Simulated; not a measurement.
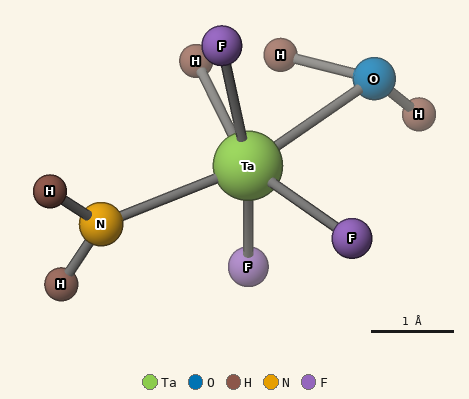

Figure 1. The starting structure (ball-and-stick view, seen at an oblique angle). Sticks mark near contacts.

# Molecular dynamics of TaNH₅OF₃ (part 1 of 3)

System: TaNH₅OF₃.
Method: RKS PBE/def2-SVP.

It belongs to a series of runs on one base structure; here: dynamics from the highest image of the converged band.

## The program's output
```
Engine: dft, x86_64-unknown-linux-gnu
Functional definition: PBE
  parameter kappa = 0.804
  parameter beta = 0.06672455060314922
  exchange = pbe_x(kappa = kappa, mu = beta*pi^2/3)
  correlation = pbe_c(beta = beta)
1353 factors; their error is unknown
mean field evaluation 1: about -13290.3299 eV, gradient 9.7e1 eV
mean field evaluation 2: about -13116.0300 eV, gradient 2.8e2 eV
mean field evaluation 4: about -13306.9373 eV, gradient 1.6e1 eV
mean field evaluation 8: about -13307.4404 eV, gradient 3.1e-1 eV
mean field evaluation 16: about -13307.3686 eV, gradient 5.5e-3 eV
mean field -13307.36858125 eV, -489.0367753025 hartree, gradient 4.4e-5 eV, S^2 0.000000; 0 other end points of the search recorded, 0 dependent functions left out
the calculation of the forces begins
reference -13307.36864988 eV, -489.0367778246 hartree; 30, 30 occupied and 97, 97 virtual orbitals, 1353 factors
md step     0: t =     0.00 fs  T =   100.0 K  F+E_penalty+E_count = -13307.36858125 eV  E_kin = 0.116334 eV  conserved = -13307.25224725 eV  (33 SCF iters)
these checks for a lower state are left out or cut short: starts, cluster_reference, orbital_swaps, neighbouring_geometries, increment
1353 factors; their error is unknown
mean field -13307.36516092 eV, -489.0366496078 hartree, gradient 2.4e-5 eV, S^2 0.000000; 0 other end points of the search recorded, 0 dependent functions left out
the calculation of the forces begins
reference -13307.36522954 eV, -489.0366521294 hartree; 30, 30 occupied and 97, 97 virtual orbitals, 1353 factors
md step     1: t =     0.50 fs  T =    97.1 K  F+E_penalty+E_count = -13307.36516092 eV  E_kin = 0.112959 eV  conserved = -13307.25220218 eV  (33 SCF iters)
[... from here on the SCF iterations and repeated set-up lines of each step are left out, up to the last step ...]
md step     2: t =     1.00 fs  T =    89.4 K  F+E_penalty+E_count = -13307.35597629 eV  E_kin = 0.103973 eV  conserved = -13307.25200283 eV  (33 SCF iters)
md step     3: t =     1.50 fs  T =    79.5 K  F+E_penalty+E_count = -13307.34422911 eV  E_kin = 0.092500 eV  conserved = -13307.25172880 eV  (33 SCF iters)
md step     4: t =     2.00 fs  T =    71.1 K  F+E_penalty+E_count = -13307.33419980 eV  E_kin = 0.082681 eV  conserved = -13307.25151898 eV  (33 SCF iters)
md step     5: t =     2.50 fs  T =    66.7 K  F+E_penalty+E_count = -13307.32913615 eV  E_kin = 0.077649 eV  conserved = -13307.25148737 eV  (33 SCF iters)
md step     6: t =     3.00 fs  T =    67.0 K  F+E_penalty+E_count = -13307.32955460 eV  E_kin = 0.077916 eV  conserved = -13307.25163879 eV  (33 SCF iters)
md step     7: t =     3.50 fs  T =    69.9 K  F+E_penalty+E_count = -13307.33315274 eV  E_kin = 0.081283 eV  conserved = -13307.25186982 eV  (33 SCF iters)
md step     8: t =     4.00 fs  T =    72.5 K  F+E_penalty+E_count = -13307.33635631 eV  E_kin = 0.084311 eV  conserved = -13307.25204564 eV  (33 SCF iters)
md step     9: t =     4.50 fs  T =    72.4 K  F+E_penalty+E_count = -13307.33636062 eV  E_kin = 0.084274 eV  conserved = -13307.25208631 eV  (33 SCF iters)
md step    10: t =     5.00 fs  T =    69.1 K  F+E_penalty+E_count = -13307.33239736 eV  E_kin = 0.080403 eV  conserved = -13307.25199389 eV  (33 SCF iters)
md step    11: t =     5.50 fs  T =    63.6 K  F+E_penalty+E_count = -13307.32577390 eV  E_kin = 0.073949 eV  conserved = -13307.25182540 eV  (33 SCF iters)
md step    12: t =     6.00 fs  T =    57.9 K  F+E_penalty+E_count = -13307.31903737 eV  E_kin = 0.067385 eV  conserved = -13307.25165189 eV  (33 SCF iters)
md step    13: t =     6.50 fs  T =    54.4 K  F+E_penalty+E_count = -13307.31487318 eV  E_kin = 0.063343 eV  conserved = -13307.25153056 eV  (33 SCF iters)
md step    14: t =     7.00 fs  T =    54.7 K  F+E_penalty+E_count = -13307.31518251 eV  E_kin = 0.063688 eV  conserved = -13307.25149493 eV  (34 SCF iters)
md step    15: t =     7.50 fs  T =    59.3 K  F+E_penalty+E_count = -13307.32052382 eV  E_kin = 0.068969 eV  conserved = -13307.25155478 eV  (34 SCF iters)
md step    16: t =     8.00 fs  T =    67.3 K  F+E_penalty+E_count = -13307.32994544 eV  E_kin = 0.078248 eV  conserved = -13307.25169737 eV  (34 SCF iters)
md step    17: t =     8.50 fs  T =    76.8 K  F+E_penalty+E_count = -13307.34119758 eV  E_kin = 0.089310 eV  conserved = -13307.25188732 eV  (34 SCF iters)
md step    18: t =     9.00 fs  T =    85.3 K  F+E_penalty+E_count = -13307.35132015 eV  E_kin = 0.099254 eV  conserved = -13307.25206636 eV  (34 SCF iters)
md step    19: t =     9.50 fs  T =    90.6 K  F+E_penalty+E_count = -13307.35758105 eV  E_kin = 0.105418 eV  conserved = -13307.25216326 eV  (33 SCF iters)
md step    20: t =    10.00 fs  T =    91.5 K  F+E_penalty+E_count = -13307.35859644 eV  E_kin = 0.106479 eV  conserved = -13307.25211702 eV  (33 SCF iters)
md step    21: t =    10.50 fs  T =    88.8 K  F+E_penalty+E_count = -13307.35523142 eV  E_kin = 0.103313 eV  conserved = -13307.25191817 eV  (33 SCF iters)
md step    22: t =    11.00 fs  T =    85.1 K  F+E_penalty+E_count = -13307.35067636 eV  E_kin = 0.099037 eV  conserved = -13307.25163925 eV  (33 SCF iters)
md step    23: t =    11.50 fs  T =    84.1 K  F+E_penalty+E_count = -13307.34928371 eV  E_kin = 0.097867 eV  conserved = -13307.25141658 eV  (34 SCF iters)
md step    24: t =    12.00 fs  T =    88.6 K  F+E_penalty+E_count = -13307.35448814 eV  E_kin = 0.103116 eV  conserved = -13307.25137172 eV  (34 SCF iters)
md step    25: t =    12.50 fs  T =    99.3 K  F+E_penalty+E_count = -13307.36699061 eV  E_kin = 0.115465 eV  conserved = -13307.25152557 eV  (34 SCF iters)
md step    26: t =    13.00 fs  T =   114.0 K  F+E_penalty+E_count = -13307.38444843 eV  E_kin = 0.132663 eV  conserved = -13307.25178561 eV  (34 SCF iters)
md step    27: t =    13.50 fs  T =   129.7 K  F+E_penalty+E_count = -13307.40285557 eV  E_kin = 0.150837 eV  conserved = -13307.25201871 eV  (33 SCF iters)
md step    28: t =    14.00 fs  T =   143.1 K  F+E_penalty+E_count = -13307.41857409 eV  E_kin = 0.166439 eV  conserved = -13307.25213478 eV  (33 SCF iters)
md step    29: t =    14.50 fs  T =   152.7 K  F+E_penalty+E_count = -13307.42976314 eV  E_kin = 0.177645 eV  conserved = -13307.25211857 eV  (33 SCF iters)
md step    30: t =    15.00 fs  T =   158.8 K  F+E_penalty+E_count = -13307.43669849 eV  E_kin = 0.184694 eV  conserved = -13307.25200410 eV  (33 SCF iters)
md step    31: t =    15.50 fs  T =   162.9 K  F+E_penalty+E_count = -13307.44129851 eV  E_kin = 0.189462 eV  conserved = -13307.25183604 eV  (33 SCF iters)
md step    32: t =    16.00 fs  T =   167.4 K  F+E_penalty+E_count = -13307.44640781 eV  E_kin = 0.194754 eV  conserved = -13307.25165360 eV  (33 SCF iters)
md step    33: t =    16.50 fs  T =   175.0 K  F+E_penalty+E_count = -13307.45511339 eV  E_kin = 0.203617 eV  conserved = -13307.25149685 eV  (33 SCF iters)
md step    34: t =    17.00 fs  T =   187.9 K  F+E_penalty+E_count = -13307.47002438 eV  E_kin = 0.218604 eV  conserved = -13307.25142086 eV  (33 SCF iters)
md step    35: t =    17.50 fs  T =   207.1 K  F+E_penalty+E_count = -13307.49237765 eV  E_kin = 0.240894 eV  conserved = -13307.25148353 eV  (32 SCF iters)
md step    36: t =    18.00 fs  T =   231.6 K  F+E_penalty+E_count = -13307.52118411 eV  E_kin = 0.269483 eV  conserved = -13307.25170161 eV  (33 SCF iters)
md step    37: t =    18.50 fs  T =   258.8 K  F+E_penalty+E_count = -13307.55304992 eV  E_kin = 0.301039 eV  conserved = -13307.25201125 eV  (33 SCF iters)
md step    38: t =    19.00 fs  T =   284.5 K  F+E_penalty+E_count = -13307.58322006 eV  E_kin = 0.330942 eV  conserved = -13307.25227810 eV  (33 SCF iters)
md step    39: t =    19.50 fs  T =   305.4 K  F+E_penalty+E_count = -13307.60764920 eV  E_kin = 0.355283 eV  conserved = -13307.25236575 eV  (34 SCF iters)
md step    40: t =    20.00 fs  T =   320.5 K  F+E_penalty+E_count = -13307.62506357 eV  E_kin = 0.372844 eV  conserved = -13307.25221929 eV  (33 SCF iters)
md step    41: t =    20.50 fs  T =   331.7 K  F+E_penalty+E_count = -13307.63776666 eV  E_kin = 0.385859 eV  conserved = -13307.25190784 eV  (33 SCF iters)
md step    42: t =    21.00 fs  T =   342.9 K  F+E_penalty+E_count = -13307.65055874 eV  E_kin = 0.398964 eV  conserved = -13307.25159489 eV  (33 SCF iters)
md step    43: t =    21.50 fs  T =   358.3 K  F+E_penalty+E_count = -13307.66824658 eV  E_kin = 0.416803 eV  conserved = -13307.25144351 eV  (33 SCF iters)
md step    44: t =    22.00 fs  T =   379.6 K  F+E_penalty+E_count = -13307.69317015 eV  E_kin = 0.441651 eV  conserved = -13307.25151877 eV  (33 SCF iters)
md step    45: t =    22.50 fs  T =   406.1 K  F+E_penalty+E_count = -13307.72418776 eV  E_kin = 0.472424 eV  conserved = -13307.25176391 eV  (32 SCF iters)
md step    46: t =    23.00 fs  T =   434.5 K  F+E_penalty+E_count = -13307.75749428 eV  E_kin = 0.505434 eV  conserved = -13307.25206006 eV  (33 SCF iters)
md step    47: t =    23.50 fs  T =   460.9 K  F+E_penalty+E_count = -13307.78844216 eV  E_kin = 0.536143 eV  conserved = -13307.25229866 eV  (33 SCF iters)
md step    48: t =    24.00 fs  T =   482.1 K  F+E_penalty+E_count = -13307.81328529 eV  E_kin = 0.560876 eV  conserved = -13307.25240896 eV  (33 SCF iters)
md step    49: t =    24.50 fs  T =   496.9 K  F+E_penalty+E_count = -13307.83037668 eV  E_kin = 0.578029 eV  conserved = -13307.25234753 eV  (33 SCF iters)
md step    50: t =    25.00 fs  T =   506.1 K  F+E_penalty+E_count = -13307.84087061 eV  E_kin = 0.588766 eV  conserved = -13307.25210424 eV  (33 SCF iters)
md step    51: t =    25.50 fs  T =   513.2 K  F+E_penalty+E_count = -13307.84877800 eV  E_kin = 0.597030 eV  conserved = -13307.25174760 eV  (33 SCF iters)
md step    52: t =    26.00 fs  T =   522.9 K  F+E_penalty+E_count = -13307.85975409 eV  E_kin = 0.608304 eV  conserved = -13307.25145027 eV  (32 SCF iters)
md step    53: t =    26.50 fs  T =   538.9 K  F+E_penalty+E_count = -13307.87838772 eV  E_kin = 0.626980 eV  conserved = -13307.25140797 eV  (33 SCF iters)
md step    54: t =    27.00 fs  T =   561.8 K  F+E_penalty+E_count = -13307.90529633 eV  E_kin = 0.653621 eV  conserved = -13307.25167572 eV  (33 SCF iters)
md step    55: t =    27.50 fs  T =   588.2 K  F+E_penalty+E_count = -13307.93634461 eV  E_kin = 0.684237 eV  conserved = -13307.25210762 eV  (33 SCF iters)
md step    56: t =    28.00 fs  T =   612.4 K  F+E_penalty+E_count = -13307.96485915 eV  E_kin = 0.712391 eV  conserved = -13307.25246814 eV  (33 SCF iters)
md step    57: t =    28.50 fs  T =   629.8 K  F+E_penalty+E_count = -13307.98520855 eV  E_kin = 0.732614 eV  conserved = -13307.25259457 eV  (33 SCF iters)
md step    58: t =    29.00 fs  T =   638.6 K  F+E_penalty+E_count = -13307.99538574 eV  E_kin = 0.742931 eV  conserved = -13307.25245515 eV  (33 SCF iters)
md step    59: t =    29.50 fs  T =   640.8 K  F+E_penalty+E_count = -13307.99757562 eV  E_kin = 0.745450 eV  conserved = -13307.25212609 eV  (33 SCF iters)
md step    60: t =    30.00 fs  T =   640.6 K  F+E_penalty+E_count = -13307.99696268 eV  E_kin = 0.745209 eV  conserved = -13307.25175325 eV  (33 SCF iters)
md step    61: t =    30.50 fs  T =   642.9 K  F+E_penalty+E_count = -13307.99939340 eV  E_kin = 0.747882 eV  conserved = -13307.25151126 eV  (33 SCF iters)
md step    62: t =    31.00 fs  T =   650.8 K  F+E_penalty+E_count = -13308.00863013 eV  E_kin = 0.757096 eV  conserved = -13307.25153432 eV  (33 SCF iters)
md step    63: t =    31.50 fs  T =   664.0 K  F+E_penalty+E_count = -13308.02431266 eV  E_kin = 0.772479 eV  conserved = -13307.25183328 eV  (33 SCF iters)
md step    64: t =    32.00 fs  T =   678.7 K  F+E_penalty+E_count = -13308.04184711 eV  E_kin = 0.789582 eV  conserved = -13307.25226537 eV  (33 SCF iters)
md step    65: t =    32.50 fs  T =   689.4 K  F+E_penalty+E_count = -13308.05463155 eV  E_kin = 0.802035 eV  conserved = -13307.25259654 eV  (33 SCF iters)
md step    66: t =    33.00 fs  T =   692.0 K  F+E_penalty+E_count = -13308.05763538 eV  E_kin = 0.805002 eV  conserved = -13307.25263337 eV  (33 SCF iters)
md step    67: t =    33.50 fs  T =   685.9 K  F+E_penalty+E_count = -13308.05030985 eV  E_kin = 0.797955 eV  conserved = -13307.25235487 eV  (33 SCF iters)
md step    68: t =    34.00 fs  T =   674.7 K  F+E_penalty+E_count = -13308.03684160 eV  E_kin = 0.784885 eV  conserved = -13307.25195649 eV  (33 SCF iters)
md step    69: t =    34.50 fs  T =   663.2 K  F+E_penalty+E_count = -13308.02321335 eV  E_kin = 0.771497 eV  conserved = -13307.25171655 eV  (33 SCF iters)
md step    70: t =    35.00 fs  T =   654.4 K  F+E_penalty+E_count = -13308.01309112 eV  E_kin = 0.761327 eV  conserved = -13307.25176394 eV  (33 SCF iters)
md step    71: t =    35.50 fs  T =   648.1 K  F+E_penalty+E_count = -13308.00589515 eV  E_kin = 0.753910 eV  conserved = -13307.25198525 eV  (33 SCF iters)
md step    72: t =    36.00 fs  T =   641.4 K  F+E_penalty+E_count = -13307.99838823 eV  E_kin = 0.746215 eV  conserved = -13307.25217353 eV  (32 SCF iters)
md step    73: t =    36.50 fs  T =   632.2 K  F+E_penalty+E_count = -13307.98771925 eV  E_kin = 0.735501 eV  conserved = -13307.25221823 eV  (33 SCF iters)
md step    74: t =    37.00 fs  T =   619.8 K  F+E_penalty+E_count = -13307.97315678 eV  E_kin = 0.721009 eV  conserved = -13307.25214764 eV  (33 SCF iters)
md step    75: t =    37.50 fs  T =   604.9 K  F+E_penalty+E_count = -13307.95579295 eV  E_kin = 0.703748 eV  conserved = -13307.25204526 eV  (31 SCF iters)
md step    76: t =    38.00 fs  T =   589.1 K  F+E_penalty+E_count = -13307.93732201 eV  E_kin = 0.685352 eV  conserved = -13307.25196969 eV  (31 SCF iters)
md step    77: t =    38.50 fs  T =   573.5 K  F+E_penalty+E_count = -13307.91910272 eV  E_kin = 0.667172 eV  conserved = -13307.25193060 eV  (32 SCF iters)
md step    78: t =    39.00 fs  T =   558.7 K  F+E_penalty+E_count = -13307.90192032 eV  E_kin = 0.650008 eV  conserved = -13307.25191200 eV  (32 SCF iters)
md step    79: t =    39.50 fs  T =   545.2 K  F+E_penalty+E_count = -13307.88616094 eV  E_kin = 0.634257 eV  conserved = -13307.25190360 eV  (32 SCF iters)
md step    80: t =    40.00 fs  T =   533.0 K  F+E_penalty+E_count = -13307.87196502 eV  E_kin = 0.620060 eV  conserved = -13307.25190458 eV  (32 SCF iters)
md step    81: t =    40.50 fs  T =   522.1 K  F+E_penalty+E_count = -13307.85930199 eV  E_kin = 0.607406 eV  conserved = -13307.25189616 eV  (34 SCF iters)
md step    82: t =    41.00 fs  T =   512.7 K  F+E_penalty+E_count = -13307.84830780 eV  E_kin = 0.596474 eV  conserved = -13307.25183396 eV  (31 SCF iters)
md step    83: t =    41.50 fs  T =   505.6 K  F+E_penalty+E_count = -13307.83991146 eV  E_kin = 0.588204 eV  conserved = -13307.25170740 eV  (32 SCF iters)
md step    84: t =    42.00 fs  T =   502.2 K  F+E_penalty+E_count = -13307.83588035 eV  E_kin = 0.584271 eV  conserved = -13307.25160982 eV  (31 SCF iters)
md step    85: t =    42.50 fs  T =   503.5 K  F+E_penalty+E_count = -13307.83744812 eV  E_kin = 0.585778 eV  conserved = -13307.25166963 eV  (31 SCF iters)
md step    86: t =    43.00 fs  T =   508.6 K  F+E_penalty+E_count = -13307.84354834 eV  E_kin = 0.591661 eV  conserved = -13307.25188750 eV  (31 SCF iters)
md step    87: t =    43.50 fs  T =   514.7 K  F+E_penalty+E_count = -13307.85089639 eV  E_kin = 0.598795 eV  conserved = -13307.25210109 eV  (31 SCF iters)
md step    88: t =    44.00 fs  T =   519.4 K  F+E_penalty+E_count = -13307.85636396 eV  E_kin = 0.604224 eV  conserved = -13307.25214020 eV  (30 SCF iters)
md step    89: t =    44.50 fs  T =   522.2 K  F+E_penalty+E_count = -13307.85946807 eV  E_kin = 0.607493 eV  conserved = -13307.25197459 eV  (30 SCF iters)
md step    90: t =    45.00 fs  T =   525.3 K  F+E_penalty+E_count = -13307.86285875 eV  E_kin = 0.611152 eV  conserved = -13307.25170703 eV  (30 SCF iters)
md step    91: t =    45.50 fs  T =   532.3 K  F+E_penalty+E_count = -13307.87078363 eV  E_kin = 0.619301 eV  conserved = -13307.25148300 eV  (31 SCF iters)
md step    92: t =    46.00 fs  T =   546.2 K  F+E_penalty+E_count = -13307.88682753 eV  E_kin = 0.635413 eV  conserved = -13307.25141404 eV  (31 SCF iters)
md step    93: t =    46.50 fs  T =   567.8 K  F+E_penalty+E_count = -13307.91212264 eV  E_kin = 0.660577 eV  conserved = -13307.25154582 eV  (31 SCF iters)
md step    94: t =    47.00 fs  T =   595.5 K  F+E_penalty+E_count = -13307.94460740 eV  E_kin = 0.692759 eV  conserved = -13307.25184886 eV  (30 SCF iters)
md step    95: t =    47.50 fs  T =   625.2 K  F+E_penalty+E_count = -13307.97950824 eV  E_kin = 0.727288 eV  conserved = -13307.25222003 eV  (31 SCF iters)
md step    96: t =    48.00 fs  T =   652.0 K  F+E_penalty+E_count = -13308.01100719 eV  E_kin = 0.758509 eV  conserved = -13307.25249837 eV  (31 SCF iters)
md step    97: t =    48.50 fs  T =   672.4 K  F+E_penalty+E_count = -13308.03476419 eV  E_kin = 0.782240 eV  conserved = -13307.25252379 eV  (32 SCF iters)
```

Timing: the PBE/def2-SVP dynamics run behind this (11 atoms in its input) took 2.7 min of wall time on 4 threads of Intel Xeon 6975P-C (Granite Rapids), with a peak memory of 0.2 GiB. Launch command: `dft run input.yaml --threads 4 --pin off --max-ram 5120MiB --backend cpu --events-out ev --progress --plain --runs-dir out`. The host was shared, and the program was a development build.
